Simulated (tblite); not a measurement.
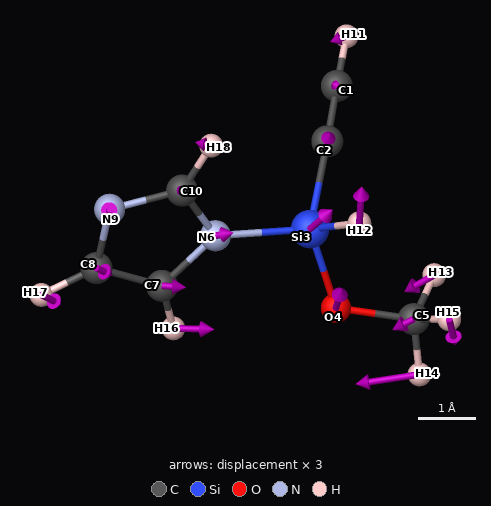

A relaxation of C₆H₈N₂OSi. The starting structure is drawn; purple arrows show the displacements, 3 times their true length. The two geometries are superimposed by the best rigid fit.

The picture is a ball-and-stick view, seen at a tilt.

The calculation used GFN2-xTB geometry optimisation, gas phase (tblite 0.8.0). 

### Which element moves most?

Hydrogen: up to 0.38 Å, against 0.25 Å for oxygen.

### What happened in the run?

Over 63 geometry steps the energy falls by 22.0 kJ/mol. H14 moves most after the best rigid fit: 0.38 Å. Largest moves by element: H 0.38 Å, O 0.25 Å, Si 0.25 Å, C 0.16 Å, N 0.14 Å. Near-neighbour distances that change, for instance: Si3–O4 1.661 → 1.616 Å, N9–C10 1.325 → 1.296 Å, Si3–H12 1.492 → 1.462 Å, C2–Si3 1.883 → 1.856 Å. Bond angles that change, for instance: Si3–O4–C5 119.5° → 128.2°, O4–Si3–N6 110.2° → 102.1°, O4–Si3–H12 106.6° → 113.5°.

Time and hardware: the GFN2-xTB geometry optimisation behind this (18 atoms in its input) took 1.4 s of wall time on one thread of Intel Xeon at 2.7 GHz, with a peak memory of 0.18 GiB. The host was shared with other jobs, which can slow a run.
